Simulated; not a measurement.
# Geometry relaxation of H$_{15}$NO$_{6}$ (part 2 of 2)

H$_{15}$NO$_{6}$ (disordered cell, 22 atoms in the cell); DFT PBE, scalar-relativistic, plane waves, PAW, no spin polarisation; cutoff 420 eV, 1×1×1 k-mesh, Fermi–Dirac smearing of 0.02 eV. It belongs to a series of runs on one base structure; here: start relaxed.

Geometry of the input (Å; fractional positions):
```
5.5956  0.0000  0.0000
0.0000  5.5956  0.0000
0.0000  0.0000  5.5956
O  0.6345  0.3923  0.8890
H  0.7230  0.5169  0.8077
H  0.7072  0.3849  1.0459
O  0.2371  0.2111  0.1504
H  0.3261  0.0824  0.2244
H  0.2083  0.3220  0.2801
O  0.1809  0.6754  0.2967
H  0.3228  0.6519  0.3931
H  0.2359  0.6502  0.1345
O  0.7230  0.9408  0.7979
H  0.5680  1.0000  0.7486
H  0.7010  0.8996  0.9646
O  0.7083  0.0492  0.3900
H  0.6168  0.1483  0.2814
H  0.6637  -0.1124  0.3468
O  1.0149  0.2603  0.6798
H  0.9041  0.3400  0.5734
H  1.0059  0.0940  0.6327
N  0.3207  0.6381  0.7180
H  0.2894  0.8161  0.7371
H  0.1578  0.5577  0.7149
H  0.4017  0.5837  0.8713
```

## Output, continued
```
--- Per-component energies (eV) ---
  E_band       = -478.158456
  E_kinetic    = 1394.820226
  E_local      = -3821.454149  (includes V_loc(G=0)·N_el)
  E_nonlocal   = 360.589311
  E_hartree    = 1323.345124
  E_xc         = -633.934899
[...]
  E_vxc        = -810.109028  (∫ρ·V_xc dr)
  E_paw        = -1088.327406  (= ΣΔE_a)
  E_vpaw       = -248.691502  (= ΣTr[D̂ρ^β])
  E_aug_tail   = -0.003298  (compensation charges beyond the density's cutoff)
  E_ewald      = -1564.766752
  E_smearing   = -0.000000  (= −TS)
  E_closure    = -0.000000  (closes the sum)
  Σ components = -4029.731843   (vs F -4029.731843, Δ=0.00e0)
--- Forces (eV/Å), atoms counted from 1 ---
  atom   1  O      0.01953492    -0.13226532     0.12352520
  atom   2  H      0.05684099     0.02692517    -0.02681165
  atom   3  H     -0.05002284     0.15886591    -0.03609117
  atom   4  O     -0.01741426    -0.02857935     0.00842051
  atom   5  H      0.03863869    -0.02131952    -0.01560947
  atom   6  H     -0.02428677     0.03340273     0.03973109
  atom   7  O      0.07190558     0.02749814     0.09436632
  atom   8  H     -0.06743018    -0.00219364    -0.09309231
  atom   9  H      0.01565128     0.04098352    -0.01238069
  atom  10  O     -0.11757004    -0.04018387     0.06529711
  atom  11  H      0.06832680    -0.02080562     0.02919595
  atom  12  H      0.00030267    -0.03806396    -0.07995926
  atom  13  O     -0.05919074    -0.15480463    -0.01512002
  atom  14  H      0.04061419     0.00224291     0.00857064
  atom  15  H     -0.00237135     0.13032348    -0.01361606
  atom  16  O      0.04072993    -0.00884438    -0.04212945
  atom  17  H      0.00293699     0.02448948     0.01856654
  atom  18  H     -0.00609083     0.01661240    -0.01385178
  atom  19  N      0.06437389    -0.04753662     0.08303306
  atom  20  H     -0.00839634    -0.05224562    -0.06056240
  atom  21  H      0.02608103     0.01453983     0.01800005
  atom  22  H     -0.09317151     0.07095858    -0.07948986
  max |Σ_I F_I| component: 7.88e-6 eV/Å
--- Band table (eV) ---
  k-point 0: bands = ["-20.8964", "-20.3627", "-20.0099", "-19.9305", "-19.8102", "-19.5636", "-16.0598", "-8.6115", "-8.4745", "-7.9846", "-7.8379", "-7.4940", "-7.4322", "-6.2372", "-6.1243", "-5.3834", "-4.9795", "-4.8254", "-4.1251", "-4.0137", "-3.8965", "-2.6811", "-2.6560", "-2.3985", "-2.1806", "-1.9784", "-1.8287", "-1.3029", "3.1494", "6.5011", "6.9596", "7.5575", "7.8250", "7.9543", "8.6534", "9.0987", "9.4134", "9.5789", "10.2118", "10.5851", "10.7596", "10.8305", "10.8724", "11.3458", "11.4812", "11.9278", "12.0536", "12.3774", "12.8666", "12.9834"]
--- Relaxed structure (12 steps of the walk, 12 accepted, 0 SCFs on fresh bases) ---
  F+E_penalty+E_count = -4029.73184345 eV   max|allowed force component| = 1.589e-1 eV/Å
  atoms:
    - { symbol: O, position: [0.652666050790563, 0.4974949093289157, 1.0391312415996095] }
    - { symbol: H, position: [0.7955181744563335, 0.5858109105134068, 0.994202371803191] }
    - { symbol: H, position: [0.7070380387839589, 0.340667621080236, 1.0907563548329975] }
    - { symbol: O, position: [0.25384644908206405, 0.17718126433345066, 0.1519301860902888] }
    - { symbol: H, position: [0.18075382872422222, 0.015515933425731793, 0.14885121241206967] }
    - { symbol: H, position: [0.18641830069101722, 0.23596717141681364, 0.3060413154317994] }
    - { symbol: O, position: [0.09290793902065025, 0.7340219082635293, 0.2587743705373147] }
    - { symbol: H, position: [0.20202792996800573, 0.7245890160109669, 0.4019999371593284] }
    - { symbol: H, position: [0.15106998215958772, 0.6038345000001814, 0.15960972668007556] }
    - { symbol: O, position: [0.8679947080369554, 0.9214760530049403, 0.8449179361022091] }
    - { symbol: H, position: [0.7264152065570931, 0.9295044784662146, 0.7435383920899302] }
    - { symbol: H, position: [0.8110059584738903, 0.9680253839763441, 1.005559997433381] }
    - { symbol: O, position: [0.6662572085139297, 0.03784440142621447, 0.30762275753311147] }
    - { symbol: H, position: [0.4985076684899915, 0.08407448358710509, 0.25748443681296806] }
    - { symbol: H, position: [0.6665666749801441, -0.13541037374757675, 0.33087647086316946] }
    - { symbol: O, position: [1.0051355087050882, 0.29272863811713684, 0.5609776090841995] }
    - { symbol: H, position: [0.8631992854108766, 0.23729528155600635, 0.47269275924914445] }
    - { symbol: H, position: [1.010074490730512, 0.17332820745125865, 0.6901900926540614] }
    - { symbol: N, position: [0.3396474865070034, 0.6854858711517616, 0.6761288364578034] }
    - { symbol: H, position: [0.30681662380865005, 0.8270396808494309, 0.7872039253986904] }
    - { symbol: H, position: [0.19276653912489916, 0.5764957950036237, 0.693433725045517] }
    - { symbol: H, position: [0.4745686469845637, 0.5894794647843072, 0.7563237447291398] }
```

## Trajectory as extended XYZ (Å, eV, eV/Å), 5 of the 12 frames kept, from step=1 to step=12
```
22
Lattice="5.5956 0.0000 0.0000 0.0000 5.5956 0.0000 0.0000 0.0000 5.5956" Properties=species:S:1:pos:R:3:forces:R:3 step=1 energy=-4025.55992
O     3.5505    2.1951    4.9743   -0.1170   0.4821   1.4034
H     4.0458    2.8924    4.5196    0.0846   0.0437   0.1002
H     3.9570    2.1536    5.8525    0.5043  -0.2242  -0.1874
O     1.3267    1.1810    0.8415    0.6874  -0.3707  -0.3987
H     1.8248    0.4609    1.2554   -0.6835  -0.1151   0.0695
H     1.1656    1.8019    1.5673   -0.2471   0.0887   0.3157
O     1.0125    3.7793    1.6604   -0.8211   0.3876  -1.2031
H     1.8061    3.6480    2.1998    0.1655  -0.1821   1.0701
H     1.3200    3.6380    0.7529   -0.4672   0.0892   0.0063
O     4.0457    5.2641    4.4648   -0.0581  -1.9879   1.2755
H     3.1784    5.5953    4.1886    0.3890   0.2354  -0.0804
H     3.9225    5.0340    5.3975    0.2591   0.1279  -0.2742
O     3.9631    0.2752    2.1823   -0.4859   0.4179  -1.0560
H     3.4516    0.8298    1.5749   -0.0558   0.1357  -0.1856
H     3.7139   -0.6289    1.9404    0.1129  -0.1906   0.2077
O     5.6789    1.4567    3.8037    1.2882   0.5369  -0.6713
H     5.0587    1.9027    3.2083    0.0771  -0.5682  -0.1591
H     5.6286    0.5260    3.5402   -0.4940   0.1903   0.1158
N     1.7945    3.5706    4.0176   -0.1589   1.2132   0.3145
H     1.6196    4.5666    4.1244   -0.2408   0.3626  -0.0812
H     0.8829    3.1204    4.0005    0.0763  -0.2977  -0.0792
H     2.2477    3.2663    4.8754    0.1855  -0.3745  -0.5026
22
Lattice="5.5956 0.0000 0.0000 0.0000 5.5956 0.0000 0.0000 0.0000 5.5956" Properties=species:S:1:pos:R:3:forces:R:3 step=4 energy=-4028.16246
O     3.6444    2.2723    5.1939    0.3107   0.1107   0.3695
H     4.1189    2.9066    4.6263    0.0869   0.0518   0.0932
H     4.2726    2.1034    5.9145    0.1293  -0.1275  -0.0425
O     1.5576    1.1539    0.8472   -0.2344  -1.5530   1.1878
H     1.3908    0.2448    1.2703   -0.2083   1.0835  -0.9388
H     1.1067    1.6920    1.5429    0.2427  -0.1653  -0.2494
O     0.7977    3.9094    1.5771   -0.2122   0.1655  -0.1173
H     1.4889    3.7068    2.2779   -0.3373   0.1642   0.0698
H     1.1873    3.6364    0.7309   -0.1440  -0.0223   0.0497
O     4.2153    4.9734    4.5114    0.0988   0.0857   0.1536
H     3.5085    5.5699    4.1906    0.3748  -0.1466  -0.1672
H     4.1325    5.0792    5.4731    0.4321   0.0374   0.0879
O     3.9183    0.3767    1.9912   -0.3550  -0.1476  -0.5148
H     3.1741    0.7980    1.4881   -0.3261  -0.1305   0.1717
H     3.7025   -0.5794    2.0275    0.1110   0.4329   0.1365
O     5.8650    1.4553    3.5182   -0.3872  -0.7825  -0.1916
H     5.0707    1.7919    3.0706    0.0782  -0.0449  -0.2143
H     5.5109    0.5452    3.7241    0.2856   0.7265   0.2052
N     1.7629    3.7288    4.0031    0.0526   0.0557   0.0134
H     1.5102    4.6911    4.2277   -0.0065   0.0222   0.1308
H     0.9174    3.1529    3.9911    0.0146   0.0274   0.1051
H     2.3417    3.3205    4.7445   -0.0064   0.1565  -0.3384
22
Lattice="5.5956 0.0000 0.0000 0.0000 5.5956 0.0000 0.0000 0.0000 5.5956" Properties=species:S:1:pos:R:3:forces:R:3 step=7 energy=-4029.44530
O     3.7607    2.4244    5.4239    0.6692   0.0869   0.1766
H     4.4134    2.9629    4.9173   -0.2930  -0.2305   0.3000
H     4.3016    1.9755    6.1086   -0.3641   0.1467  -0.3123
O     1.4354    0.9048    0.8318   -0.0517  -0.0002   0.0582
H     1.0140    0.0202    1.0100   -0.0334   0.1241  -0.0490
H     1.1694    1.3955    1.6484   -0.1444  -0.2006  -0.0029
O     0.4763    4.0021    1.4977    0.1972  -0.0406  -0.1627
H     1.1163    3.9386    2.2764   -0.1478  -0.0353  -0.1756
H     0.9165    3.5084    0.7723   -0.1935   0.1182   0.3545
O     4.6697    5.0415    4.6307   -0.3357   0.3293  -0.0564
H     3.8910    5.4596    4.1935    0.3830  -0.2380   0.2205
H     4.5072    5.2246    5.5846    0.0821  -0.0207  -0.0811
O     3.7720    0.3818    1.8067   -0.1955  -0.1829   0.0143
H     2.8561    0.5853    1.4213    0.1774  -0.0642   0.0215
H     3.7362   -0.5575    2.0669    0.0940   0.1302  -0.0306
O     5.7876    1.5851    3.3038   -0.7757  -0.5821   0.0454
H     4.9395    1.5705    2.7784    0.6533  -0.1773   0.4122
H     5.6311    0.7988    3.9189    0.1259   0.8046  -0.5877
N     1.7918    3.8777    3.9166    0.0257   0.1274   0.0655
H     1.5073    4.7638    4.3518    0.0937  -0.2657  -0.0576
H     0.9960    3.2255    3.9759    0.0596   0.0844   0.0017
H     2.5060    3.4399    4.5066   -0.0266   0.0866  -0.1545
22
Lattice="5.5956 0.0000 0.0000 0.0000 5.5956 0.0000 0.0000 0.0000 5.5956" Properties=species:S:1:pos:R:3:forces:R:3 step=9 energy=-4029.65368
O     3.7162    2.5999    5.6226    0.3364  -0.0235   0.1898
H     4.4079    3.1822    5.2426   -0.1310  -0.0948   0.1582
H     4.1863    1.9636    6.1964   -0.2041   0.1573  -0.2415
O     1.4017    0.9148    0.8394    0.0194  -0.0122   0.0701
H     0.9831    0.0151    0.9115    0.0364   0.0358  -0.0107
H     1.0879    1.3087    1.6962   -0.0508  -0.0402  -0.0181
O     0.4565    4.0463    1.4620    0.0579  -0.0451  -0.1070
H     1.0838    3.9780    2.2468   -0.0217   0.0038   0.0041
H     0.8488    3.4389    0.8062   -0.0911   0.0557   0.1486
O     4.7648    5.0716    4.6798   -0.1581   0.0872   0.0216
H     3.9855    5.3594    4.1635    0.1153  -0.0913   0.0565
H     4.5408    5.3313    5.6033    0.0338   0.0092  -0.0650
O     3.7539    0.3175    1.7828   -0.0761  -0.1517   0.0119
H     2.8251    0.5064    1.4334    0.0071   0.0308  -0.0149
H     3.7999   -0.6454    1.9325    0.0535   0.0704  -0.0052
O     5.7266    1.6230    3.2372   -0.2270  -0.2745   0.0153
H     4.8835    1.4781    2.7457    0.2106  -0.0314   0.1255
H     5.6772    0.8821    3.8953    0.0402   0.3130  -0.2101
N     1.8323    3.8592    3.8285    0.0119   0.0465   0.0008
H     1.6358    4.7054    4.3707    0.0657  -0.1180  -0.0468
H     1.0160    3.2437    3.9398    0.0272   0.0348   0.0029
H     2.5813    3.3495    4.3061   -0.0556   0.0382  -0.0860
22
Lattice="5.5956 0.0000 0.0000 0.0000 5.5956 0.0000 0.0000 0.0000 5.5956" Properties=species:S:1:pos:R:3:forces:R:3 step=12 energy=-4029.73184
O     3.6520    2.7838    5.8145    0.0195  -0.1323   0.1235
H     4.4514    3.2779    5.5631    0.0568   0.0269  -0.0268
H     3.9563    1.9062    6.1034   -0.0500   0.1589  -0.0361
O     1.4204    0.9914    0.8501   -0.0174  -0.0286   0.0084
H     1.0114    0.0868    0.8329    0.0386  -0.0213  -0.0156
H     1.0431    1.3204    1.7125   -0.0243   0.0334   0.0397
O     0.5199    4.1073    1.4480    0.0719   0.0275   0.0944
H     1.1305    4.0545    2.2494   -0.0674  -0.0022  -0.0931
H     0.8453    3.3788    0.8931    0.0157   0.0410  -0.0124
O     4.8569    5.1562    4.7278   -0.1176  -0.0402   0.0653
H     4.0647    5.2011    4.1605    0.0683  -0.0208   0.0292
H     4.5380    5.4167    5.6267    0.0003  -0.0381  -0.0800
O     3.7281    0.2118    1.7213   -0.0592  -0.1548  -0.0151
H     2.7894    0.4704    1.4408    0.0406   0.0022   0.0086
H     3.7298   -0.7577    1.8514   -0.0024   0.1303  -0.0136
O     5.6243    1.6380    3.1390    0.0407  -0.0088  -0.0421
H     4.8301    1.3278    2.6450    0.0029   0.0245   0.0186
H     5.6519    0.9699    3.8620   -0.0061   0.0166  -0.0139
N     1.9005    3.8357    3.7833    0.0644  -0.0475   0.0830
H     1.7168    4.6278    4.4049   -0.0084  -0.0522  -0.0606
H     1.0786    3.2258    3.8802    0.0261   0.0145   0.0180
H     2.6555    3.2985    4.2321   -0.0932   0.0710  -0.0795
```

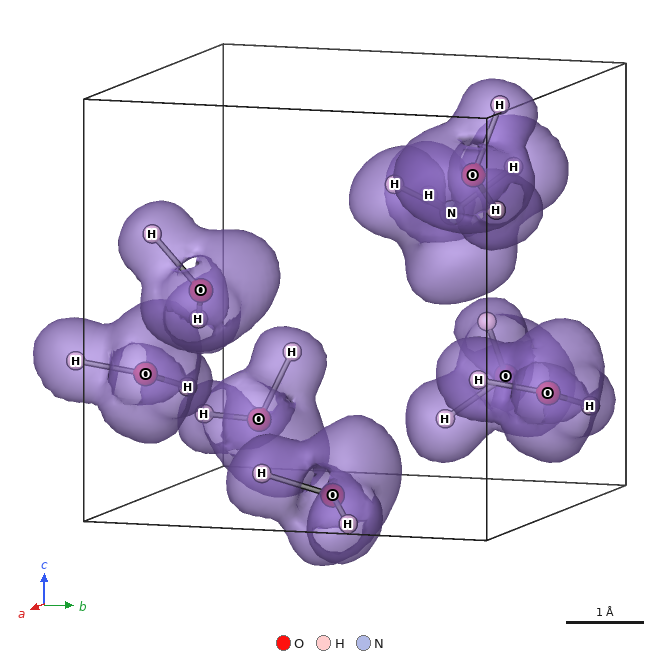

*Isosurface of the ELF at 0.75 (purple), seen slightly off an axis. Core shells and regions of very low density are left out. Sticks mark near contacts. The outline is the calculation cell.*

Along the contacts the grid gives the following. The fields are those of the smooth PAW valence density.

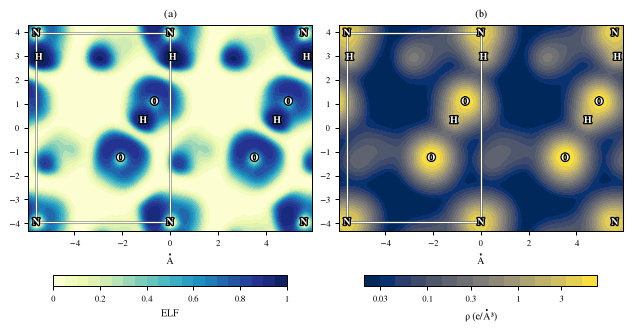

*(a) ELF; (b) valence pseudo-density on the (11̄0) plane of the calculation cell.*

The section cuts through O, H and N sites. O–H (0.99 Å): ρ is about 3.7 e/Å³ halfway; the ELF climbs to about 1 towards the hydrogen (a covalent bond by its length). Away from the nuclei the density in this plane falls to 0.007 e/Å³ at its lowest.

## Results in brief

- outcome: converged
- electrons treated: 56
- free energy: −4029.7318 eV
- Fermi energy: 0.923 eV
- gap on the k-point mesh: 4.45 eV
- final volume: 175.20 Å³
- largest force (length of the vector) at the end: 0.182 eV/Å
- hardware: 1 thread of Arm Neoverse V1, 24 GiB of memory available, shared host
- wall time: 18 s
- peak memory: 0.31 GiB

The input asks for low accuracy. The k-point mesh may be coarse for a cell of this size, so the results may not be converged.
